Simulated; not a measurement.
**TaI (element-swapped structure): how the settings move a single-point run**

Question: which choices in the input matter for TaI (element-swapped structure)?

Method: reference: DFT r2SCAN, plane waves, PAW, scalar-relativistic, no spin polarisation.

### 1 Starting point

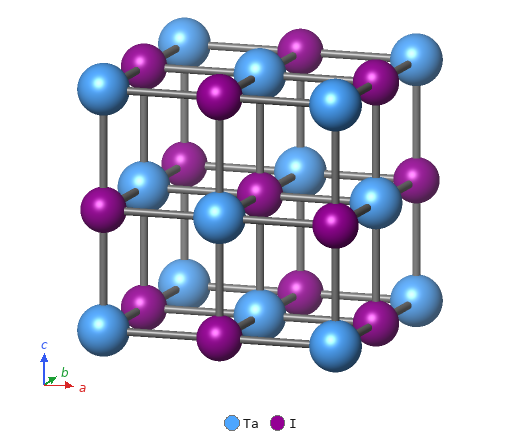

The starting structure, seen slightly off an axis (tantalum blue, iodine purple). Atoms on the faces are drawn again on the opposite ones. The cell drawn here is the conventional one.

Coordinates:

```
CELL_PARAMETERS angstrom
0.00000 3.08514 3.08514
3.08514 0.00000 3.08514
3.08514 3.08514 0.00000
ATOMIC_POSITIONS crystal
Ta 0.00000 0.00000 0.00000
I 0.50000 0.50000 0.50000
```

### 2 The reference run

input.yaml

```yaml
crystal:
  lattice:
    - [0.0, 3.085145, 3.085145]
    - [3.085145, 0.0, 3.085145]
    - [3.085145, 3.085145, 0.0]
  atoms:
    - { symbol: Ta, position: [0.0, 0.0, 0.0] }
    - { symbol: I, position: [0.5, 0.5, 0.5] }
  symmetry: { tolerance: 0.0003 }
kpoints:
  mp_grid: { grid: [5, 5, 5], shift: [0, 0, 0] }
magnetization:
  spin_polarized: false
scf:
  occupations: { method: fermi_dirac, width: 0.0777 }
hamiltonian:
  pseudopotentials: { kind: paw }
  xc: r2scan
basis:
  ecutwfc: 500
output:
  forces: true
  stress: true
  eigenvalues: true
```

Launch:

```console
> dft run input.yaml --threads 1 --pin off --max-ram 2560MiB --backend cpu --events-out ev --progress --plain --runs-dir out
```

Output, cut to the lines that bear on the results:

```text
Warning: RAYON_NUM_THREADS=1 ignored (pool sized by the plan → 1); use --threads N
[...]
Pseudopotentials: kind: paw
Pseudopotential: Ta, paw, valence charge 13, recommended cutoff 500 eV (meta_gga), Ta.paw
Pseudopotential: I, paw, valence charge 17, recommended cutoff 500 eV (meta_gga), I.paw
Functional definition: r2SCAN
[...]
Crystal: 2 atoms, lattice volume = 58.730 Å³
Basis set: ecut = 500 eV, 1459 PW (Γ), exchange–correlation on 128×128×128 points (64 copies of the dense FFT grid, shifted against one another)
Bands: 19, of which v1, the nominal top of the filled ones, is band 15 counted from 1 (14 counted from 0)
Symmetry: 48 space group operations
Space group: Fm-3m (ITA 225), of the structure as read, at distance tolerance 1.2e-3 Å
k-points: 10 of 125
[...]
SCF iter   1: F=—  HF=-17468.168681 eV  |F-HF|=—  |Δ(HF+E_count)|=         —  Δρ=5.77e-3  dr2=1.23e-2  dr2_τ=5.45e-3  ethr=1.77e-3  ⟨swp⟩=6.3  Hψ=2288  notcnv=0  defer=1
[...]
SCF iter   7: F=-17468.199855 eV  HF=-17468.199855 eV  |F-HF|=6.84e-10  |Δ(HF+E_count)|=   1.44e-7  Δρ=4.37e-6  dr2=1.29e-8  dr2_τ=8.19e-10  ethr=3.33e-10  ⟨swp⟩=8.9  Hψ=1136  notcnv=0
[...]
SCF converged after 7 iterations
Free energy (F): -17468.199855 eV
[...]
E sigma→0 (E₀):  -17468.154712 eV
Entropy (-TS):   -0.090287 eV (-45.143 meV/atom)
Fermi energy:    11.945014 eV
[...]
--- Forces (eV/Å), atoms counted from 1 ---
  atom   1  Ta    -0.00000000     0.00000000     0.00000000
  atom   2  I      0.00000000    -0.00000000     0.00000000
[...]
--- Stress (GPa, compression-positive) ---
      -10.840631      -0.000000      -0.000000
       -0.000000     -10.840631      -0.000000
       -0.000000       0.000000     -10.840631
  P = ⅓ Tr σ = -10.8406 GPa (-108.406 kbar)
--- Band table (eV; the first three rows and the last of 10) ---
  k-point 0: bands = ["-59.0068", "-36.6929", "-36.6929", "-36.6866", "-36.6866", "-36.6866", "-24.8360", "-24.8360", "-24.8360", "-4.2165", "7.6886", "7.6886", "7.6886", "10.8826", "10.8826", "10.8826", "11.0244", "11.1269", "11.1269", "18.5742", "20.8742", "20.8742", "20.8742"]
[...]
```

Wall time 3.5 s (1 thread of Arm Neoverse V1, shared host); peak memory 0.44 GiB.

### 3 Variant: lower_state_search standard

Changes to input.yaml since step 2:

```diff
@@ -15,2 +15,3 @@
   occupations: { method: fermi_dirac, width: 0.0777 }
+  lower_state_search: standard
 hamiltonian:
```

Launch:

```console
> dft run input.yaml --threads 1 --pin off --max-ram 2560MiB --backend cpu --events-out ev --progress --plain --runs-dir out
```

Output, cut to the lines that bear on the results:

```text
Warning: RAYON_NUM_THREADS=1 ignored (pool sized by the plan → 1); use --threads N
[...]
[... 4 set-up lines as earlier in the session ...]
[...]
Crystal: 2 atoms, lattice volume = 58.730 Å³
Basis set: ecut = 500 eV, 1459 PW (Γ), exchange–correlation on 128×128×128 points (64 copies of the dense FFT grid, shifted against one another)
Bands: 19, of which v1, the nominal top of the filled ones, is band 15 counted from 1 (14 counted from 0)
[... 2 set-up lines as earlier in the session ...]
k-points: 10 of 125
[...]
SCF iter   1: F=-17468.193950 eV  HF=-17468.168681 eV  |F-HF|=2.53e-2  |Δ(HF+E_count)|=         —  Δρ=5.77e-3  dr2=1.23e-2  dr2_τ=5.45e-3  ethr=1.77e-3  ⟨swp⟩=6.3  Hψ=2368  notcnv=0  defer=1
[...]
SCF iter   7: F=-17468.199855 eV  HF=-17468.199855 eV  |F-HF|=6.84e-10  |Δ(HF+E_count)|=   1.44e-7  Δρ=4.37e-6  dr2=1.29e-8  dr2_τ=8.19e-10  ethr=3.33e-10  ⟨swp⟩=8.9  Hψ=1136  notcnv=0
[...]
SCF converged after 7 iterations
Free energy (F): -17468.199855 eV
[...]
E sigma→0 (E₀):  -17468.154712 eV
Entropy (-TS):   -0.090287 eV (-45.143 meV/atom)
Fermi energy:    11.945014 eV
[...]
--- Forces (eV/Å), atoms counted from 1 ---
  atom   1  Ta    -0.00000000     0.00000000     0.00000000
  atom   2  I      0.00000000    -0.00000000     0.00000000
[...]
--- Stress (GPa, compression-positive) ---
      -10.840631      -0.000000      -0.000000
       -0.000000     -10.840631      -0.000000
       -0.000000       0.000000     -10.840631
  P = ⅓ Tr σ = -10.8406 GPa (-108.406 kbar)
--- Band table (eV; the first three rows and the last of 10) ---
[... band rows left out ...]
[...]
```

Wall time 3.9 s (1 thread of Arm Neoverse V1, shared host); peak memory 0.44 GiB.

The changed input (search for lower states) leaves the energy the same to the digits printed.

### 4 Changing settings: spin_polarized left out

Changes to input.yaml since step 2:

```diff
@@ -11,4 +11,2 @@
   mp_grid: { grid: [5, 5, 5], shift: [0, 0, 0] }
-magnetization:
-  spin_polarized: false
 scf:
@@ -24 +22,5 @@
   eigenvalues: true
+  write_density: true
+  write_potential: true
+  elf: true
+  volumetric_format: npy
```

Launch:

```console
> dft run input.yaml --threads 1 --pin off --max-ram 2560MiB --backend cpu --events-out ev --progress --plain --runs-dir out
```

Output, cut to the lines that bear on the results:

```text
Warning: RAYON_NUM_THREADS=1 ignored (pool sized by the plan → 1); use --threads N
[...]
[... 4 set-up lines as earlier in the session ...]
[...]
Crystal: 2 atoms, lattice volume = 58.730 Å³
Basis set: ecut = 500 eV, 1459 PW (Γ), exchange–correlation on 128×128×128 points (64 copies of the dense FFT grid, shifted against one another)
Bands: 19, of which v1, the nominal top of the filled ones, is band 15 counted from 1 (14 counted from 0)
[... 2 set-up lines as earlier in the session ...]
k-points: 10 of 125
[...]
SCF iter   1: F=—  HF=-17468.168681 eV  |F-HF|=—  |Δ(HF+E_count)|=         —  Δρ=5.77e-3  dr2=1.23e-2  dr2_τ=5.45e-3  ethr=1.77e-3  ⟨swp⟩=6.3  Hψ=2288  notcnv=0  defer=1
[...]
SCF iter   7: F=-17468.199855 eV  HF=-17468.199855 eV  |F-HF|=6.88e-10  |Δ(HF+E_count)|=   1.44e-7  Δρ=4.37e-6  dr2=1.29e-8  dr2_τ=8.21e-10  ethr=3.33e-10  ⟨swp⟩=13.8  Hψ=1729  notcnv=0
[...]
SCF converged after 7 iterations
Free energy (F): -17468.199855 eV
[...]
E sigma→0 (E₀):  -17468.154712 eV
Entropy (-TS):   -0.090287 eV (-45.143 meV/atom)
Fermi energy:    11.945014 eV
[...]
--- Forces (eV/Å), atoms counted from 1 ---
  atom   1  Ta    -0.00000000     0.00000000    -0.00000000
  atom   2  I      0.00000000    -0.00000000     0.00000000
[...]
--- Stress (GPa, compression-positive) ---
      -10.840634      -0.000000       0.000000
        0.000000     -10.840634      -0.000000
        0.000000      -0.000000     -10.840634
  P = ⅓ Tr σ = -10.8406 GPa (-108.406 kbar)
--- Band table (eV; the first three rows and the last of 10) ---
[... band rows left out ...]
[...]
```

Run time: 4.1 s. Hardware: 1 thread of Arm Neoverse V1, shared host; peak memory 0.43 GiB.

With the changed spin polarisation the energy stays within 0.5 meV/atom: both runs are without spin polarisation.

### 5 Changing settings: xc pbesol, ecutwfc 200 eV

Changes to input.yaml since step 2:

```diff
@@ -17,5 +17,5 @@
   pseudopotentials: { kind: paw }
-  xc: r2scan
+  xc: pbesol
 basis:
-  ecutwfc: 500
+  ecutwfc: "200 eV"
 output:
@@ -24 +24,5 @@
   eigenvalues: true
+  write_density: true
+  write_potential: true
+  elf: true
+  volumetric_format: npy
```

Launch:

```console
> dft run input.yaml --threads 1 --pin off --max-ram 2560MiB --backend cpu --events-out ev --progress --plain --runs-dir out
```

Output:

```text
Warning: basis.ecutwfc = 200 eV is below the records' recommended 420 eV, and the density's cutoff is lower with it unless basis.ecutrho_ratio is high enough to keep the records' density cutoff: compare with a run at a higher cutoff
Warning: RAYON_NUM_THREADS=1 ignored (pool sized by the plan → 1); use --threads N
Engine: dft, aarch64-unknown-linux-gnu
[... 1 set-up line as earlier in the session ...]
Pseudopotential: Ta, paw, valence charge 13, recommended cutoff 420 eV (normal), Ta.paw
Pseudopotential: I, paw, valence charge 17, recommended cutoff 420 eV (normal), I.paw
Functional definition: PBEsol
  exchange = pbesol_x
  correlation = pbesol_c
Crystal: 2 atoms, lattice volume = 58.730 Å³
Basis set: ecut = 200 eV, 339 PW (Γ), exchange–correlation on 48×48×48 points (8 copies of the dense FFT grid, shifted against one another)
Bands: 19, of which v1, the nominal top of the filled ones, is band 15 counted from 1 (14 counted from 0)
[... 2 set-up lines as earlier in the session ...]
k-points: 10 of 125
Non-local potential: Ta, projectors of the file, l = 0: 3, l = 1: 2, l = 2: 2, l = 3: 1
Non-local potential: I, projectors of the file, l = 0: 2, l = 1: 2, l = 2: 2, l = 3: 2
PAW form: soft (Blöchl's): semilocal exchange-correlation on the pseudo side does not see the compensation charge
PAW frozen core: Ta, regenerated for the run's functional, and the local potential with it (the file was generated under x = pbe(κ = 0.804, μ = 0.2195149727645171), c = pbe(β = 0.06672455060314922))
PAW frozen core: I, regenerated for the run's functional, and the local potential with it (the file was generated under x = pbe(κ = 0.804, μ = 0.2195149727645171), c = pbe(β = 0.06672455060314922))
PAW one-centre angular grid: Ta, 590 points (default); XC on 64 Gauss nodes
PAW one-centre angular grid: I, 590 points (default); XC on 64 Gauss nodes
Initial density: superposition of atomic densities (neutral atoms: chi_scale 0, normalization atom), corrected by the library's trained network
Initial wavefunctions: pseudopotential atomic-orbital guess
Functional: x = pbesol(κ = 0.804, μ = 0.12345679012345678), c = pbesol(β = 0.046)
SCF iter   1: F=—  HF=-17225.207207 eV  |F-HF|=—  |Δ(HF+E_count)|=         —  Δρ=3.80e-2  dr2=4.29e-1  ethr=1.77e-3  ⟨swp⟩=5.3  Hψ=2054  notcnv=0  defer=2
automatic band count: the SCF goes on with 23 bands, as 19 were too few: the levels above may hold too much charge
preconditioner: auto → Kerker (q_TF=auto, 2.439 Å⁻¹)  [metal: Δε(μ)=0.179 eV  Ē_g=9.188 eV  σ=0.078 eV  W_gap=0.43  n_scr=14 (ndim 8)  ℏωp=16.8 eV  f_vac=0.000  D(μ)=4.19/eV (n_scr^D=58)]
SCF iter   2: F=—  HF=-17224.774325 eV  |F-HF|=—  |Δ(HF+E_count)|=   4.33e-1  Δρ=1.71e-2  dr2=7.59e-2  ethr=1.43e-3  ⟨swp⟩=2.0  Hψ=525  notcnv=0  defer=4
SCF iter   3: F=—  HF=-17224.713655 eV  |F-HF|=—  |Δ(HF+E_count)|=   6.07e-2  Δρ=2.56e-3  dr2=2.32e-3  ethr=2.53e-4  ⟨swp⟩=2.0  Hψ=442  notcnv=0  defer=4
SCF iter   4: F=—  HF=-17224.713481 eV  |F-HF|=—  |Δ(HF+E_count)|=   1.74e-4  Δρ=4.66e-4  dr2=1.90e-4  ethr=7.74e-6  ⟨swp⟩=2.0  Hψ=240  notcnv=0  defer=4
SCF iter   5: F=—  HF=-17224.713395 eV  |F-HF|=—  |Δ(HF+E_count)|=   8.51e-5  Δρ=9.01e-5  dr2=8.86e-6  ethr=6.35e-7  ⟨swp⟩=2.0  Hψ=273  notcnv=0  defer=4
SCF iter   6: F=—  HF=-17224.713394 eV  |F-HF|=—  |Δ(HF+E_count)|=   1.22e-6  Δρ=3.10e-5  dr2=7.79e-7  ethr=2.95e-8  ⟨swp⟩=2.0  Hψ=292  notcnv=0  defer=4
SCF iter   7: F=-17224.713394 eV  HF=-17224.713394 eV  |F-HF|=1.40e-8  |Δ(HF+E_count)|=   7.31e-8  Δρ=8.17e-6  dr2=4.52e-8  ethr=3.33e-10  ⟨swp⟩=9.6  Hψ=1323  notcnv=0
SCF 1 converged in 7 iterations: F = -17224.713394 eV  dr2 = 4.52e-8
SCF converged after 7 iterations
Free energy (F): -17224.713394 eV
Harris-Foulkes:  -17224.713394 eV  (|F-HF|=1.40e-8)
Internal energy: -17224.619476 eV  (E = F + TS)
E sigma→0 (E₀):  -17224.666435 eV
Entropy (-TS):   -0.093918 eV (-46.959 meV/atom)
Fermi energy:    11.692267 eV
--- Per-component energies (eV) ---
  E_band       = -553.533291
  E_kinetic    = 570.371057
  E_local      = -2531.994993  (includes V_loc(G=0)·N_el)
  E_nonlocal   = -82.233231
  E_hartree    = 1178.707236
  E_xc         = -342.494929
  E_vxc        = -330.150781  (∫ρ·V_xc dr)
  E_paw        = -13005.327462  (= ΣΔE_a)
  E_vpaw       = -536.930515  (= ΣTr[D̂ρ^β])
  E_aug_tail   = -0.007798  (compensation charges beyond the density's cutoff)
  E_ewald      = -3012.265145
  E_core_change = 0.625789  (= ΣΔE_core)
  E_smearing   = -0.093918  (= −TS)
  E_closure    = 0.000000  (closes the sum)
  Σ components = -17224.713394   (vs F -17224.713394, Δ=0.00e0)
--- Forces (eV/Å), atoms counted from 1 ---
  atom   1  Ta    -0.00000000     0.00000000    -0.00000000
  atom   2  I      0.00000000    -0.00000000     0.00000000
  max |Σ_I F_I| component: 5.72e-29 eV/Å
--- Stress (GPa, compression-positive) ---
       -8.930131      -0.000000      -0.000000
       -0.000000      -8.930131      -0.000000
        0.000000       0.000000      -8.930131
  P = ⅓ Tr σ = -8.9301 GPa (-89.301 kbar)
--- Band table (eV; the first three rows and the last of 10) ---
  k-point 0: bands = ["-57.9698", "-36.2172", "-36.2172", "-36.2172", "-36.0304", "-36.0304", "-23.9750", "-23.9750", "-23.9750", "-3.9489", "7.8961", "7.8961", "7.8961", "10.2846", "10.7385", "10.7385", "10.7385", "11.0435", "11.0435", "17.8597", "20.5365", "20.5365", "20.5365"]
  k-point 1: bands = ["-57.9701", "-36.7319", "-36.7319", "-36.4116", "-36.4116", "-36.4015", "-24.0570", "-24.0225", "-24.0225", "-3.7730", "6.1417", "7.2226", "7.2226", "10.8028", "11.0929", "11.0929", "12.0804", "12.0804", "12.4215", "17.0213", "18.4256", "18.4256", "19.0980"]
  k-point 2: bands = ["-57.9700", "-36.8455", "-36.8455", "-36.5537", "-36.4254", "-36.4254", "-24.0888", "-24.0235", "-24.0235", "-3.4237", "4.5754", "6.5744", "6.5744", "11.5527", "11.8531", "11.8531", "13.3157", "13.9686", "13.9686", "15.9771", "16.1083", "16.1083", "20.6758"]
  k-point 9: bands = ["-57.9701", "-36.9256", "-36.8783", "-36.8310", "-36.7724", "-36.7405", "-24.0947", "-24.0791", "-24.0771", "-3.3753", "5.3007", "6.2452", "6.2986", "10.9957", "11.2786", "11.8852", "12.4420", "12.7050", "14.1393", "16.0846", "17.4052", "18.0007", "20.4993"]
```

Wall time 1.1 s (1 thread of Arm Neoverse V1, shared host); peak memory 0.27 GiB.

A change of functional puts the total energy on another scale; the pressure goes from -10.8 to -8.9 GPa. The cutoff changed too. The cutoff is under what these potentials recommend, as the log warns, so basis error is mixed in.

### 6 A further run, with the input changed

Changes to input.yaml since step 2:

```diff
@@ -15,2 +15,3 @@
   occupations: { method: fermi_dirac, width: 0.0777 }
+  max_iter: 75
 hamiltonian:
@@ -19,3 +20,3 @@
 basis:
-  ecutwfc: 500
+  ecutwfc: "120 eV"
 output:
```

Launch:

```console
> dft run input.yaml --threads 1 --pin off --max-ram 2560MiB --backend cpu --events-out ev --progress --plain --runs-dir out
```

Output, cut to the lines that bear on the results:

```text
Warning: basis.ecutwfc = 120 eV is below the records' recommended 500 eV, and the density's cutoff is lower with it unless basis.ecutrho_ratio is high enough to keep the records' density cutoff: compare with a run at a higher cutoff
Warning: RAYON_NUM_THREADS=1 ignored (pool sized by the plan → 1); use --threads N
[...]
[... 4 set-up lines as earlier in the session ...]
[...]
Crystal: 2 atoms, lattice volume = 58.730 Å³
Basis set: ecut = 120 eV, 169 PW (Γ), exchange–correlation on 64×64×64 points (64 copies of the dense FFT grid, shifted against one another)
Bands: 19, of which v1, the nominal top of the filled ones, is band 15 counted from 1 (14 counted from 0)
[... 2 set-up lines as earlier in the session ...]
k-points: 10 of 125
[...]
SCF iter   1: F=—  HF=-17240.193366 eV  |F-HF|=—  |Δ(HF+E_count)|=         —  Δρ=4.78e-1  dr2=7.74e1  dr2_τ=5.37e0  ethr=1.77e-3  ⟨swp⟩=5.1  Hψ=1814  notcnv=0
[...]
SCF iter   9: F=-17187.811973 eV  HF=-17187.811973 eV  |F-HF|=9.21e-9  |Δ(HF+E_count)|=   8.54e-7  Δρ=1.30e-5  dr2=9.81e-8  dr2_τ=6.19e-9  ethr=3.33e-10  ⟨swp⟩=2.9  Hψ=748  notcnv=0
[...]
SCF converged after 9 iterations
Free energy (F): -17187.811973 eV
[...]
E sigma→0 (E₀):  -17187.734340 eV
Entropy (-TS):   -0.155265 eV (-77.633 meV/atom)
Fermi energy:    11.719919 eV
[...]
--- Forces (eV/Å), atoms counted from 1 ---
  atom   1  Ta    -0.00000000     0.00000000     0.00000000
  atom   2  I      0.00000000     0.00000000     0.00000000
[...]
--- Stress (GPa, compression-positive) ---
      -78.899190       0.000000       0.000000
       -0.000000     -78.899190      -0.000000
        0.000000      -0.000000     -78.899190
  P = ⅓ Tr σ = -78.8992 GPa (-788.992 kbar)
--- Band table (eV; the first three rows and the last of 10) ---
  k-point 0: bands = ["-65.3536", "-30.0885", "-30.0885", "-26.3938", "-26.3938", "-26.3938", "-24.3530", "-24.3530", "-24.3530", "-9.5341", "5.5527", "5.5527", "5.5527", "9.4347", "11.2514", "11.2514", "11.2650", "11.2650", "11.2650", "19.0816", "22.6650", "22.6650", "22.6650"]
[...]
```

It took 1.1 s on 1 thread of Arm Neoverse V1, shared host; peak memory 0.27 GiB.

### 7 Can this result be trusted?

This run ends as converged, with warnings (cutoff below recommended). It gives a pressure of -79 GPa, far from the sound run.

In the input, basis.ecutwfc is 120 eV. With so few plane waves the basis is incomplete by a wide margin. The potentials' recommended cutoff is 500 eV.

To undo it: set basis.ecutwfc to 500.

Changing the cutoff moves the energy by +140.19 eV/atom, and the pressure goes from -10.8 to -78.9 GPa. The lower cutoff gives the higher energy: the smaller basis describes the state less well. The log warns that the cutoff is under what these potentials recommend, so the shift is basis error. Cost: 9 SCF cycles against 7, 1.1 s against 3.5 s.

### 8 Side by side

```csv
run,ending,energy change,pressure (GPa),gap (eV),force (eV/Å),cycles,time
reference,converged,0,-10.8,0.00,0.00,7,3.5 s
1: lower_state_search standard,converged,0.0 meV/atom,-10.8,0.00,0.00,7,3.9 s
2: spin_polarized left out,converged,0.0 meV/atom,-10.8,0.00,0.00,7,4.1 s
"3: xc pbesol, ecutwfc 200 eV",converged,not comparable,-8.9,0.00,0.00,7,1.1 s
4: ecutwfc 120 eV,converged,+140.19 eV/atom,-78.9,0.00,0.00,9,1.1 s
```

Times don't compare one to one where runs were asked for different outputs or read a saved state (see the inputs); cycles may leave out searches for a lower state.

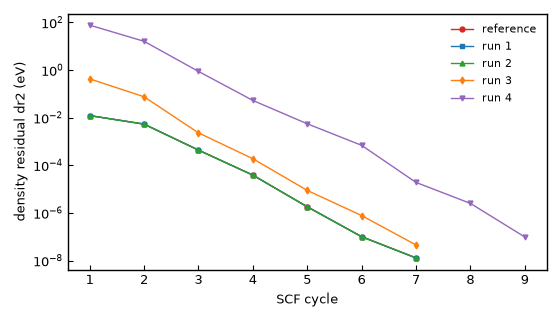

Residual by cycle in the longest SCF loop of each run; runs are numbered as in the table.

Of the converged runs whose energies compare with the reference's, «ecutwfc 120 eV» moves the energy most (+140.19 eV/atom). Runs 3 and 4 ran under the cutoff that the potentials recommend, as the log warns, so basis error is mixed into their values.

The reference has limits of its own: its mesh is coarse for a cell with so small a gap or none; the structure is made up and not relaxed.
